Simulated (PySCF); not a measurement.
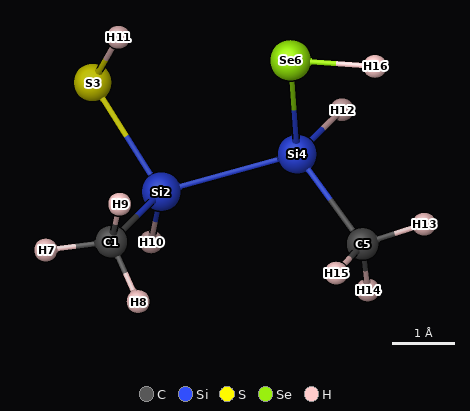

**Figure 1.** The input geometry (ball-and-stick view, seen on its broad side; atoms are numbered from 1 in the order of the input).

# C₂H₁₀SSeSi₂: NMR shielding calculation

The run: NMR shielding calculation of C₂H₁₀SSeSi₂. Method and program: GIAO CAM-B3LYP/pcSseg-1 NMR shielding, non-relativistic, IEF-PCM acetone (PySCF 2.14.0).

The geometry comes from this level: GFN2-xTB. Figures and captions count atoms from 1; the log counts them from 0 in places.

Log
```
coarse grid: 61552 points
cycle   1  E = -3460.7789880491  dE = -7.609e-01  |g| = 7.723e-01  |ddm| = 3.607e+00
cycle   2  E = -3460.8081777966  dE = -2.919e-02  |g| = 4.613e-01  |ddm| = 7.347e-01
cycle   3  E = -3460.8393546156  dE = -3.118e-02  |g| = 8.338e-02  |ddm| = 3.822e-01
cycle   4  E = -3460.8408184212  dE = -1.464e-03  |g| = 1.521e-02  |ddm| = 7.488e-02
cycle   5  E = -3460.8408823798  dE = -6.396e-05  |g| = 4.648e-03  |ddm| = 1.988e-02
cycle   6  E = -3460.8408883616  dE = -5.982e-06  |g| = 9.747e-04  |ddm| = 7.585e-03
final grid: 124808 points
cycle   7  E = -3460.8408797637  dE = -2.202e-07  |g| = 6.361e-04  |ddm| = 2.283e-03
cycle   8  E = -3460.8408798077  dE = -4.401e-08  |g| = 4.863e-04  |ddm| = 1.365e-03
cycle   9  E = -3460.8408798613  dE = -5.360e-08  |g| = 3.136e-05  |ddm| = 5.590e-04
cycle  10  E = -3460.8408798617  dE = -4.129e-10  |g| = 1.344e-05  |ddm| = 7.557e-05
```

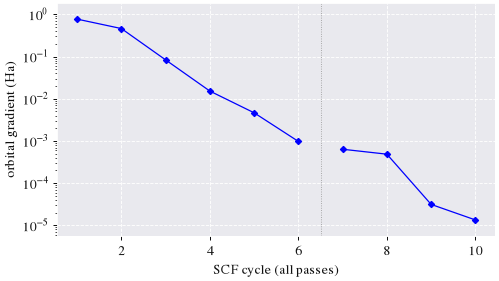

**Figure 2.** Convergence of the self-consistent field: orbital gradient against the SCF cycle. The dotted line marks the change from a coarse to the final integration grid. The first 6 cycles use a coarse grid, the final grid takes over at cycle 7, and the field converges after 10 cycles in all.

```
converged SCF energy = -3460.8408798617

GIAO shielding tensors (ppm)
atom      isotropic    diamagn.    paramagn.     s11        s22        s33       span
  0 C      184.432     253.962     -69.530    170.916    185.030    197.351     26.435
  1 Si     363.494     879.844    -516.350    301.824    385.683    402.975    101.152
  2 S      751.360    1058.435    -307.075    684.870    707.969    861.240    176.370
  3 Si     358.174     879.819    -521.645    313.708    377.634    383.181     69.474
  4 C      184.269     253.555     -69.286    175.078    181.944    195.784     20.706
  5 Se    2245.164    3003.591    -758.427   1994.154   2150.212   2591.125    596.971
  6 H       31.119      28.900       2.219     26.267     28.429     38.661     12.394
  7 H       31.382      31.684      -0.302     26.148     28.827     39.172     13.024
  8 H       30.997      32.635      -1.638     26.322     30.967     35.702      9.380
  9 H       27.076      29.611      -2.535     23.585     25.000     32.642      9.057
 10 H       31.329      32.232      -0.903     22.032     29.812     42.144     20.112
 11 H       26.658      29.568      -2.910     22.866     24.579     32.529      9.664
 12 H       31.107      29.746       1.362     25.889     29.280     38.153     12.264
 13 H       31.365      30.693       0.671     26.140     28.221     39.733     13.593
 14 H       31.315      32.755      -1.440     27.249     29.993     36.704      9.455
 15 H       31.629      31.494       0.135     21.059     25.729     48.099     27.040
```

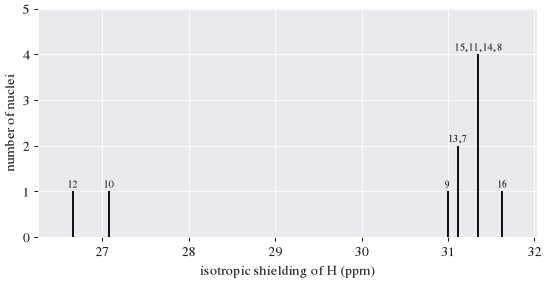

**Figure 3.** Isotropic shieldings of the hydrogen nuclei in this fixed geometry, labelled by atom number; shielding grows to the right, so chemical shift grows to the left. The least shielded is H12 (26.7 ppm), the most shielded H16 (31.6 ppm).

This output came from the following input.

The input
```
{"job": {"xc": "CAM-B3LYP", "basis": "pcSseg-1", "solvent": "acetone", "kind": "nmr", "pop": false}, "charge": 0, "multiplicity": 1}
C     -1.806850     0.356920     1.396559
Si    -1.274906    -0.772711    -0.040798
S     -2.598894    -0.445904    -1.722618
Si     0.916380    -0.337897    -0.720783
C      2.170476    -0.481759     0.701995
Se     0.917197     1.891244    -1.420886
H     -2.870392     0.265201     1.603396
H     -1.267912     0.111478     2.307068
H     -1.606620     1.401634     1.165486
H     -1.528976    -2.177356     0.265598
H     -2.112016     0.741487    -2.056205
H      1.436598    -1.071555    -1.883229
H      3.169993    -0.206347     0.377381
H      2.212552    -1.499452     1.075391
H      1.903713     0.167717     1.531177
H      2.332061     2.066243    -1.366952
```

The first line tells a small driver script what to run in PySCF; the rest is the geometry in Å.

Run as:
```bash
OMP_NUM_THREADS=1 python <driver script> task.json out
```

Summary

| quantity | value |
| --- | --- |
| outcome | converged |
| total energy | −3460.840880 hartree |
| HOMO | −8.07 eV |
| LUMO | 0.66 eV |
| dipole moment | 3.95 D |
| isotropic shielding, C | 184.3 to 184.4 ppm |
| isotropic shielding, Si | 358.2 to 363.5 ppm |
| isotropic shielding, S | 751.4 ppm |
| isotropic shielding, Se | 2245.2 ppm |
| isotropic shielding, H | 26.7 to 31.6 ppm |
| hardware | 1 CPU thread, shared host |
| wall time | 46 s |
| peak memory | 1.2 GiB |

Spin–orbit coupling is left out, which matters for the heavy atoms.

Hardware used: one thread of Intel Xeon at 2.6 GHz. The machine was shared with other jobs.
